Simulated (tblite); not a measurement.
## Geometry relaxation, with input and output: C₇H₁₃PSi (part 1 of 4)

System: C₇H₁₃PSi.
Method: GFN2-xTB geometry optimisation, gas phase (tblite 0.8.0).

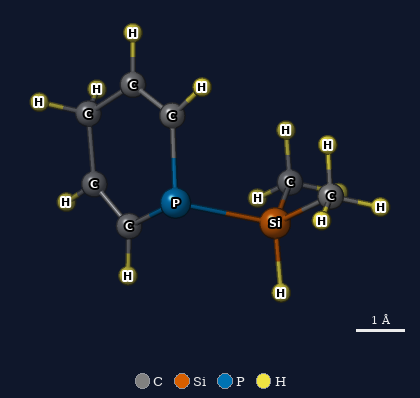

The structure as given in the input (ball-and-stick view, seen at a tilt). Bond lengths as drawn: C–C 1.33 to 1.50 Å, C–H 1.08 to 1.11 Å, C–P 1.83 to 1.85 Å, C–Si 1.84 to 1.86 Å, H–Si 1.48 Å and P–Si 2.24 Å.

### Results in brief

- outcome: converged
- total energy: −702.1179 eV
- hardware: 1 CPU thread, shared host
- wall time: 0.97 s
- peak memory: 0.18 GiB

### Input
```
{"job": {"kind": "relax", "xc": "GFN2-xTB", "basis": "xTB"}, "charge": 0, "multiplicity": 1}
C     -2.813100     1.119600    -0.822100
Si    -1.723200    -0.329200    -0.531400
C     -1.639600    -0.790800     1.273600
P      0.324700     0.169800    -1.281100
C      1.270000    -1.326300    -0.757900
C      2.268700    -1.259500     0.116900
C      2.760200    -0.053600     0.868800
C      1.932700     1.190100     0.766900
C      0.888100     1.403700    -0.045600
H     -2.484800     2.002200    -0.264100
H     -2.857800     1.383300    -1.884900
H     -3.849900     0.904100    -0.499900
H     -2.216000    -1.494200    -1.295700
H     -2.640100    -1.047700     1.641000
H     -1.001900    -1.642000     1.443400
H     -1.277000     0.041500     1.892900
H      1.042600    -2.284400    -1.212800
H      2.809300    -2.185300     0.339900
H      3.782000     0.175800     0.559100
H      2.815100    -0.327200     1.940400
H      2.217000     1.995400     1.440100
H      0.382600     2.374200     0.009600
```

The first line tells a small driver script what to run in tblite; the rest is the geometry in Å.

Launched with:
```bash
OMP_NUM_THREADS=1 python <driver script> task.json out
```

### The program's output
```
step      E/eV     max force
  0    -701.88527    1.876
  1    -701.98164    0.629
  2    -702.01218    0.551
  3    -702.04468    0.514
  4    -702.07247    0.316
  5    -702.08139    0.252
  6    -702.08884    0.170
  7    -702.09354    0.211
  8    -702.09653    0.108
  9    -702.09813    0.077
 10    -702.09947    0.079
 11    -702.10061    0.079
 12    -702.10144    0.081
 13    -702.10210    0.054
 14    -702.10281    0.071
 15    -702.10364    0.084
 16    -702.10448    0.080
 17    -702.10516    0.073
 18    -702.10572    0.072
 19    -702.10626    0.072
 20    -702.10680    0.060
 21    -702.10725    0.046
 22    -702.10759    0.038
 23    -702.10789    0.042
 24    -702.10819    0.056
 25    -702.10847    0.051
 26    -702.10869    0.034
 27    -702.10888    0.033
 28    -702.10907    0.034
 29    -702.10923    0.037
 30    -702.10935    0.030
 31    -702.10945    0.026
 32    -702.10956    0.030
 33    -702.10970    0.040
 34    -702.10985    0.039
 35    -702.10999    0.025
 36    -702.11011    0.023
 37    -702.11023    0.023
 38    -702.11035    0.036
 39    -702.11047    0.035
 40    -702.11057    0.022
 41    -702.11068    0.022
 42    -702.11080    0.026
 43    -702.11095    0.036
 44    -702.11108    0.038
 45    -702.11121    0.028
 46    -702.11133    0.028
 47    -702.11147    0.030
 48    -702.11163    0.030
 49    -702.11176    0.032
 50    -702.11188    0.032
 51    -702.11201    0.028
 52    -702.11216    0.040
 53    -702.11229    0.035
 54    -702.11239    0.025
 55    -702.11245    0.020
 56    -702.11251    0.021
 57    -702.11258    0.024
 58    -702.11265    0.025
 59    -702.11274    0.029
 60    -702.11287    0.036
 61    -702.11304    0.047
 62    -702.11322    0.045
 63    -702.11333    0.025
 64    -702.11338    0.011
 65    -702.11340    0.013
 66    -702.11343    0.017
 67    -702.11345    0.018
 68    -702.11348    0.012
 69    -702.11349    0.010
 70    -702.11352    0.013
 71    -702.11355    0.019
 72    -702.11359    0.023
 73    -702.11364    0.017
 74    -702.11368    0.014
 75    -702.11371    0.017
 76    -702.11377    0.031
 77    -702.11386    0.041
 78    -702.11398    0.038
 79    -702.11410    0.026
 80    -702.11421    0.024
 81    -702.11432    0.045
 82    -702.11447    0.058
 83    -702.11471    0.053
 84    -702.11504    0.042
 85    -702.11532    0.045
 86    -702.11563    0.053
 87    -702.11596    0.075
 88    -702.11621    0.065
 89    -702.11656    0.038
 90    -702.11687    0.044
 91    -702.11719    0.050
 92    -702.11756    0.054
 93    -702.11774    0.032
 94    -702.11782    0.012
 95    -702.11784    0.010
 96    -702.11786    0.009
```

### Trajectory as extended XYZ (Å, eV, eV/Å), 37 of the 97 frames kept, from step=0 to step=96
```
22
Properties=species:S:1:pos:R:3:forces:R:3 step=0 energy=-701.88527
C    -2.8131    1.1196   -0.8221   -1.4120   1.2220  -0.1750
Si   -1.7232   -0.3292   -0.5314    0.8190  -1.1150  -0.3980
C    -1.6396   -0.7908    1.2736   -0.5790   0.1920   1.0970
P     0.3247    0.1698   -1.2811    0.7030  -0.0170  -0.2040
C     1.2700   -1.3263   -0.7579   -0.1150   0.8630   0.3490
C     2.2687   -1.2595    0.1169    0.0470  -0.1760  -0.0410
C     2.7602   -0.0536    0.8688   -0.2870  -0.1770   0.2930
C     1.9327    1.1901    0.7669   -0.6660   0.2000  -0.4800
C     0.8881    1.4037   -0.0456    0.4130  -0.5930   0.3850
H    -2.4848    2.0022   -0.2641   -0.0900  -0.1550  -0.1980
H    -2.8578    1.3833   -1.8849    0.0290   0.0030   0.3280
H    -3.8499    0.9041   -0.4999    0.5310   0.1590  -0.1870
H    -2.2160   -1.4942   -1.2957    0.0450   0.0340  -0.0240
H    -2.6401   -1.0477    1.6410    0.2640   0.0180   0.0420
H    -1.0019   -1.6420    1.4434    0.2060  -0.1650   0.0570
H    -1.2770    0.0415    1.8929   -0.0440  -0.2980  -0.2030
H     1.0426   -2.2844   -1.2128   -0.2070   0.3150  -0.1160
H     2.8093   -2.1853    0.3399   -0.0480   0.3120   0.0370
H     3.7820    0.1758    0.5591    0.1570  -0.0070  -0.0600
H     2.8151   -0.3272    1.9404    0.0770   0.0440  -0.2220
H     2.2170    1.9954    1.4401    0.1090  -0.1480  -0.0010
H     0.3826    2.3742    0.0096    0.0510  -0.5110  -0.2800
22
Properties=species:S:1:pos:R:3:forces:R:3 step=3 energy=-702.04468
C    -2.8433    1.1461   -0.8266    0.3840  -0.3380   0.0450
Si   -1.6971   -0.3566   -0.5448   -0.0620   0.2580   0.0940
C    -1.6531   -0.7942    1.3073    0.0500  -0.0540  -0.2820
P     0.3623    0.1729   -1.2977   -0.0220   0.0910  -0.2470
C     1.2636   -1.2946   -0.7434    0.0620  -0.0060   0.0520
C     2.2701   -1.2578    0.1195   -0.0060   0.1110   0.0900
C     2.7521   -0.0564    0.8742    0.1530   0.0390  -0.0030
C     1.9253    1.1882    0.7633   -0.0690  -0.1210  -0.0320
C     0.8864    1.3763   -0.0423    0.1590  -0.2330   0.0760
H    -2.4897    2.0047   -0.2707   -0.0470   0.1320  -0.0070
H    -2.8603    1.3906   -1.8789   -0.0800   0.1470  -0.1000
H    -3.8450    0.9116   -0.5043   -0.2040   0.0440   0.0240
H    -2.2149   -1.5002   -1.3022    0.0270  -0.1160  -0.1030
H    -2.6420   -1.0510    1.6536   -0.1290  -0.0720   0.2190
H    -0.9961   -1.6447    1.4501    0.0120  -0.0360   0.1640
H    -1.2758    0.0351    1.8915    0.0310   0.0380   0.1160
H     1.0301   -2.2503   -1.2159   -0.1530   0.3910  -0.0290
H     2.8089   -2.1727    0.3433    0.0040   0.0330   0.0500
H     3.7819    0.1739    0.5583   -0.0590  -0.0190   0.0080
H     2.8193   -0.3259    1.9348    0.0460  -0.0160   0.0770
H     2.2221    1.9851    1.4384    0.0160  -0.0600   0.0080
H     0.3848    2.3392   -0.0103   -0.1110  -0.2110  -0.2210
22
Properties=species:S:1:pos:R:3:forces:R:3 step=5 energy=-702.08139
C    -2.8375    1.1406   -0.8266    0.0390  -0.0270  -0.0080
Si   -1.6880   -0.3558   -0.5474   -0.0910   0.0650   0.0240
C    -1.6566   -0.8000    1.3099    0.0080   0.0260  -0.1130
P     0.3803    0.1796   -1.3206   -0.2480   0.0050  -0.0460
C     1.2642   -1.2768   -0.7330    0.0120   0.0350  -0.1380
C     2.2700   -1.2503    0.1259    0.0770  -0.0030   0.1080
C     2.7564   -0.0556    0.8774    0.1060  -0.0270   0.0910
C     1.9245    1.1787    0.7653    0.0290  -0.0500   0.0400
C     0.8881    1.3511   -0.0416    0.0750   0.0260  -0.0820
H    -2.4953    2.0131   -0.2749   -0.0400  -0.0330  -0.0370
H    -2.8665    1.4029   -1.8806   -0.0300   0.0250   0.0500
H    -3.8528    0.9184   -0.5057    0.1000   0.0230  -0.0380
H    -2.2118   -1.5093   -1.3114    0.1070   0.0510   0.0070
H    -2.6493   -1.0568    1.6730    0.1300   0.0010   0.0430
H    -0.9936   -1.6471    1.4635   -0.0560  -0.0020   0.1110
H    -1.2739    0.0330    1.8971   -0.0520  -0.0800   0.0040
H     1.0137   -2.2099   -1.2200   -0.1200   0.0250  -0.0760
H     2.8090   -2.1646    0.3485   -0.0310  -0.0230   0.0500
H     3.7794    0.1723    0.5581    0.1060   0.0320  -0.0250
H     2.8247   -0.3261    1.9370    0.0660  -0.0150   0.1110
H     2.2250    1.9755    1.4375   -0.0560  -0.0100   0.0260
H     0.3795    2.3067   -0.0343   -0.1300  -0.0430  -0.1030
22
Properties=species:S:1:pos:R:3:forces:R:3 step=8 energy=-702.09653
C    -2.8336    1.1393   -0.8284   -0.0590   0.0880  -0.0230
Si   -1.6924   -0.3520   -0.5464    0.0130  -0.0560   0.0200
C    -1.6562   -0.8016    1.3043    0.0100  -0.0260   0.1040
P     0.3668    0.1818   -1.3305    0.0570  -0.0270   0.0850
C     1.2700   -1.2652   -0.7397    0.0330   0.0160  -0.0350
C     2.2703   -1.2478    0.1323   -0.0550  -0.0140  -0.0670
C     2.7679   -0.0576    0.8870   -0.0230  -0.0030  -0.0140
C     1.9251    1.1711    0.7681   -0.0200   0.0210  -0.0280
C     0.8960    1.3441   -0.0510    0.0040   0.0320  -0.0670
H    -2.5004    2.0139   -0.2793    0.0320   0.0250   0.0310
H    -2.8713    1.4100   -1.8778    0.0120   0.0010  -0.0490
H    -3.8471    0.9222   -0.5094   -0.0180  -0.0330   0.0110
H    -2.1990   -1.5073   -1.3143    0.0670   0.0240  -0.0110
H    -2.6401   -1.0591    1.6842   -0.0080  -0.0080  -0.0120
H    -0.9985   -1.6479    1.4788    0.0040  -0.0250   0.0010
H    -1.2780    0.0253    1.8995    0.0050   0.0280  -0.0040
H     0.9959   -2.1918   -1.2290   -0.0030  -0.0100  -0.0130
H     2.8051   -2.1650    0.3560   -0.0700  -0.0270   0.0190
H     3.7893    0.1747    0.5566    0.0230  -0.0010   0.0360
H     2.8352   -0.3274    1.9492    0.0840   0.0100   0.0060
H     2.2194    1.9707    1.4403   -0.0780  -0.0060   0.0180
H     0.3652    2.2890   -0.0534   -0.0110  -0.0100  -0.0060
22
Properties=species:S:1:pos:R:3:forces:R:3 step=11 energy=-702.10061
C    -2.8361    1.1453   -0.8306    0.0450  -0.0510   0.0160
Si   -1.6934   -0.3531   -0.5421    0.0070   0.0680   0.0380
C    -1.6549   -0.8041    1.3110   -0.0030   0.0000  -0.0100
P     0.3663    0.1800   -1.3265   -0.0030   0.0180  -0.0770
C     1.2733   -1.2630   -0.7471    0.0070  -0.0330   0.0280
C     2.2684   -1.2484    0.1304    0.0120   0.0100   0.0170
C     2.7692   -0.0582    0.8875    0.0000   0.0150  -0.0240
C     1.9237    1.1709    0.7661    0.0060  -0.0060   0.0060
C     0.8997    1.3464   -0.0593    0.0040  -0.0050   0.0250
H    -2.4985    2.0167   -0.2772   -0.0080   0.0070  -0.0080
H    -2.8713    1.4120   -1.8821    0.0060   0.0060   0.0070
H    -3.8475    0.9199   -0.5094   -0.0100   0.0120  -0.0060
H    -2.1878   -1.5048   -1.3170    0.0360  -0.0150  -0.0270
H    -2.6393   -1.0607    1.6863   -0.0390  -0.0130   0.0220
H    -0.9989   -1.6516    1.4836    0.0190  -0.0150   0.0140
H    -1.2782    0.0268    1.9004    0.0160   0.0160   0.0260
H     0.9913   -2.1891   -1.2331    0.0200  -0.0110  -0.0130
H     2.7952   -2.1686    0.3598   -0.0510  -0.0250   0.0090
H     3.7933    0.1749    0.5600   -0.0370  -0.0090   0.0030
H     2.8470   -0.3265    1.9517    0.0140   0.0140  -0.0600
H     2.2083    1.9692    1.4435   -0.0500   0.0000   0.0200
H     0.3597    2.2853   -0.0589    0.0080   0.0210  -0.0040
22
Properties=species:S:1:pos:R:3:forces:R:3 step=13 energy=-702.10210
C    -2.8354    1.1459   -0.8308    0.0060  -0.0120   0.0130
Si   -1.6924   -0.3504   -0.5380    0.0270   0.0010  -0.0110
C    -1.6547   -0.8056    1.3150   -0.0100   0.0090  -0.0020
P     0.3675    0.1803   -1.3299   -0.0050   0.0120  -0.0510
C     1.2748   -1.2630   -0.7489   -0.0260   0.0040   0.0070
C     2.2680   -1.2481    0.1304   -0.0100  -0.0100   0.0090
C     2.7694   -0.0577    0.8862    0.0010   0.0040  -0.0110
C     1.9231    1.1704    0.7655   -0.0120   0.0020   0.0110
C     0.9013    1.3464   -0.0621   -0.0240  -0.0080   0.0000
H    -2.4983    2.0186   -0.2770   -0.0240  -0.0190  -0.0260
H    -2.8708    1.4135   -1.8835    0.0130  -0.0120   0.0510
H    -3.8482    0.9198   -0.5099    0.0320   0.0240  -0.0180
H    -2.1794   -1.5044   -1.3202    0.0420   0.0240   0.0060
H    -2.6414   -1.0625    1.6892    0.0200   0.0040   0.0110
H    -0.9978   -1.6542    1.4870   -0.0110   0.0270   0.0100
H    -1.2773    0.0282    1.9027   -0.0060  -0.0350   0.0170
H     0.9902   -2.1875   -1.2361    0.0290  -0.0220  -0.0010
H     2.7868   -2.1717    0.3626   -0.0210  -0.0200   0.0200
H     3.7931    0.1745    0.5616    0.0020   0.0100  -0.0480
H     2.8538   -0.3250    1.9490   -0.0220   0.0020  -0.0180
H     2.1995    1.9681    1.4465   -0.0250   0.0000   0.0270
H     0.3578    2.2837   -0.0624    0.0230   0.0150   0.0070
22
Properties=species:S:1:pos:R:3:forces:R:3 step=16 energy=-702.10448
C    -2.8324    1.1442   -0.8288   -0.0100   0.0240   0.0020
Si   -1.6861   -0.3463   -0.5332    0.0370  -0.0420  -0.0250
C    -1.6553   -0.8061    1.3199    0.0100   0.0090  -0.0040
P     0.3695    0.1824   -1.3407    0.0290  -0.0050   0.0520
C     1.2731   -1.2633   -0.7511   -0.0090   0.0210  -0.0330
C     2.2645   -1.2493    0.1309   -0.0410  -0.0060  -0.0100
C     2.7694   -0.0563    0.8815   -0.0100  -0.0120   0.0020
C     1.9191    1.1702    0.7656   -0.0310  -0.0090  -0.0050
C     0.9003    1.3459   -0.0664   -0.0020   0.0070  -0.0260
H    -2.5007    2.0197   -0.2793    0.0100   0.0180   0.0240
H    -2.8673    1.4134   -1.8795    0.0250  -0.0200  -0.0190
H    -3.8461    0.9224   -0.5127   -0.0080  -0.0160   0.0110
H    -2.1599   -1.5000   -1.3239    0.0220   0.0170   0.0150
H    -2.6420   -1.0643    1.6947    0.0300   0.0150  -0.0110
H    -0.9977   -1.6540    1.4931   -0.0140   0.0170  -0.0020
H    -1.2765    0.0256    1.9094   -0.0150  -0.0200   0.0210
H     0.9941   -2.1895   -1.2399    0.0040   0.0040   0.0190
H     2.7702   -2.1794    0.3701   -0.0020   0.0300   0.0210
H     3.7923    0.1756    0.5552   -0.0030   0.0190  -0.0780
H     2.8603   -0.3227    1.9422   -0.0280  -0.0100   0.0380
H     2.1817    1.9661    1.4554   -0.0010  -0.0330   0.0050
H     0.3591    2.2851   -0.0655    0.0070  -0.0070   0.0050
22
Properties=species:S:1:pos:R:3:forces:R:3 step=19 energy=-702.10626
C    -2.8300    1.1446   -0.8267    0.0190  -0.0030   0.0000
Si   -1.6778   -0.3454   -0.5317   -0.0170   0.0480   0.0180
C    -1.6542   -0.8051    1.3219    0.0190   0.0040  -0.0020
P     0.3731    0.1841   -1.3447   -0.0080   0.0110  -0.0210
C     1.2716   -1.2622   -0.7560    0.0290  -0.0130   0.0050
C     2.2577   -1.2502    0.1314    0.0070   0.0150   0.0230
C     2.7681   -0.0564    0.8783   -0.0150   0.0000   0.0080
C     1.9132    1.1682    0.7659    0.0080  -0.0180   0.0130
C     0.9000    1.3468   -0.0717    0.0230   0.0110   0.0130
H    -2.5014    2.0222   -0.2782    0.0110   0.0020   0.0180
H    -2.8612    1.4104   -1.8784    0.0170  -0.0110  -0.0150
H    -3.8448    0.9223   -0.5134    0.0100  -0.0240   0.0090
H    -2.1430   -1.4959   -1.3253   -0.0060  -0.0340  -0.0110
H    -2.6394   -1.0637    1.6970   -0.0180   0.0060  -0.0250
H    -0.9987   -1.6525    1.4974    0.0190  -0.0250  -0.0070
H    -1.2775    0.0217    1.9175    0.0060   0.0290   0.0160
H     0.9973   -2.1913   -1.2408   -0.0320   0.0060  -0.0040
H     2.7575   -2.1813    0.3783    0.0020   0.0220   0.0100
H     3.7890    0.1785    0.5402   -0.0680  -0.0070  -0.0230
H     2.8612   -0.3219    1.9404    0.0070   0.0040  -0.0160
H     2.1683    1.9601    1.4628    0.0100  -0.0260   0.0010
H     0.3605    2.2861   -0.0671   -0.0210   0.0020  -0.0090
22
Properties=species:S:1:pos:R:3:forces:R:3 step=21 energy=-702.10725
C    -2.8279    1.1457   -0.8257    0.0140  -0.0070  -0.0010
Si   -1.6735   -0.3425   -0.5301   -0.0200   0.0150   0.0120
C    -1.6519   -0.8042    1.3236    0.0090   0.0020   0.0130
P     0.3755    0.1857   -1.3477   -0.0140   0.0100  -0.0430
C     1.2727   -1.2616   -0.7592   -0.0020  -0.0040   0.0090
C     2.2536   -1.2497    0.1333    0.0070  -0.0110   0.0110
C     2.7657   -0.0567    0.8773   -0.0200   0.0040   0.0020
C     1.9099    1.1655    0.7670   -0.0030   0.0140   0.0160
C     0.9015    1.3481   -0.0746   -0.0070   0.0040   0.0050
H    -2.5008    2.0242   -0.2757   -0.0050  -0.0200  -0.0100
H    -2.8559    1.4077   -1.8793    0.0060   0.0000   0.0230
H    -3.8432    0.9200   -0.5131    0.0390  -0.0080  -0.0070
H    -2.1332   -1.4958   -1.3266   -0.0050  -0.0080   0.0100
H    -2.6386   -1.0627    1.6962   -0.0090   0.0040  -0.0330
H    -0.9980   -1.6534    1.4993    0.0130  -0.0070  -0.0100
H    -1.2779    0.0214    1.9236    0.0100   0.0150  -0.0040
H     0.9960   -2.1910   -1.2414   -0.0300   0.0030  -0.0110
H     2.7504   -2.1800    0.3844    0.0160  -0.0150   0.0120
H     3.7819    0.1800    0.5286   -0.0350  -0.0090   0.0050
H     2.8624   -0.3212    1.9390    0.0310   0.0060  -0.0190
H     2.1615    1.9539    1.4673    0.0190   0.0070   0.0250
H     0.3595    2.2860   -0.0692   -0.0140   0.0040  -0.0060
22
Properties=species:S:1:pos:R:3:forces:R:3 step=24 energy=-702.10819
C    -2.8239    1.1455   -0.8246    0.0090  -0.0080   0.0000
Si   -1.6704   -0.3396   -0.5274    0.0380  -0.0400  -0.0110
C    -1.6486   -0.8030    1.3264    0.0010   0.0030  -0.0110
P     0.3771    0.1882   -1.3541    0.0140  -0.0050   0.0280
C     1.2726   -1.2614   -0.7615   -0.0280   0.0030  -0.0020
C     2.2492   -1.2512    0.1356   -0.0240  -0.0190  -0.0090
C     2.7609   -0.0567    0.8761   -0.0060  -0.0030  -0.0070
C     1.9052    1.1651    0.7696   -0.0220   0.0130   0.0030
C     0.9015    1.3499   -0.0771   -0.0190   0.0030  -0.0020
H    -2.5005    2.0242   -0.2744    0.0060   0.0030  -0.0010
H    -2.8501    1.4055   -1.8780    0.0000   0.0140  -0.0010
H    -3.8377    0.9166   -0.5134   -0.0020  -0.0070  -0.0020
H    -2.1243   -1.4959   -1.3259   -0.0080   0.0130   0.0280
H    -2.6387   -1.0612    1.6913    0.0120   0.0020  -0.0140
H    -0.9959   -1.6544    1.5000   -0.0030   0.0190  -0.0010
H    -1.2770    0.0226    1.9289    0.0060  -0.0110  -0.0130
H     0.9915   -2.1902   -1.2432   -0.0160   0.0100  -0.0040
H     2.7452   -2.1809    0.3919    0.0000  -0.0110   0.0020
H     3.7719    0.1806    0.5178    0.0220   0.0070  -0.0010
H     2.8677   -0.3199    1.9359    0.0250   0.0010   0.0100
H     2.1570    1.9492    1.4750    0.0000   0.0120   0.0120
H     0.3570    2.2865   -0.0716   -0.0060   0.0020  -0.0040
22
Properties=species:S:1:pos:R:3:forces:R:3 step=27 energy=-702.10888
C    -2.8194    1.1438   -0.8239    0.0050  -0.0030  -0.0030
Si   -1.6641   -0.3408   -0.5269    0.0090   0.0220  -0.0120
C    -1.6458   -0.8016    1.3261    0.0040  -0.0010  -0.0180
P     0.3792    0.1897   -1.3557    0.0110   0.0070   0.0130
C     1.2693   -1.2618   -0.7624    0.0020  -0.0120   0.0170
C     2.2438   -1.2542    0.1371    0.0020   0.0150   0.0130
C     2.7568   -0.0569    0.8745    0.0170   0.0020   0.0010
C     1.8999    1.1661    0.7726    0.0110  -0.0180   0.0060
C     0.8993    1.3520   -0.0778    0.0040   0.0050   0.0250
H    -2.4994    2.0237   -0.2736    0.0120  -0.0050   0.0060
H    -2.8458    1.4056   -1.8768    0.0020   0.0070  -0.0060
H    -3.8332    0.9129   -0.5140   -0.0020  -0.0090  -0.0010
H    -2.1205   -1.4956   -1.3216   -0.0160  -0.0210   0.0030
H    -2.6375   -1.0597    1.6851    0.0020  -0.0020   0.0050
H    -0.9943   -1.6530    1.5001    0.0070  -0.0010   0.0100
H    -1.2753    0.0225    1.9306    0.0040   0.0010  -0.0080
H     0.9852   -2.1889   -1.2452   -0.0130  -0.0010  -0.0040
H     2.7420   -2.1827    0.3969   -0.0300   0.0050  -0.0130
H     3.7663    0.1817    0.5102    0.0010   0.0050  -0.0060
H     2.8747   -0.3187    1.9342    0.0010   0.0020  -0.0090
H     2.1545    1.9474    1.4815   -0.0250  -0.0050  -0.0170
H     0.3539    2.2879   -0.0737   -0.0090   0.0070  -0.0020
```

Hardware: one thread of Arm Neoverse V1. The machine was shared with other jobs.
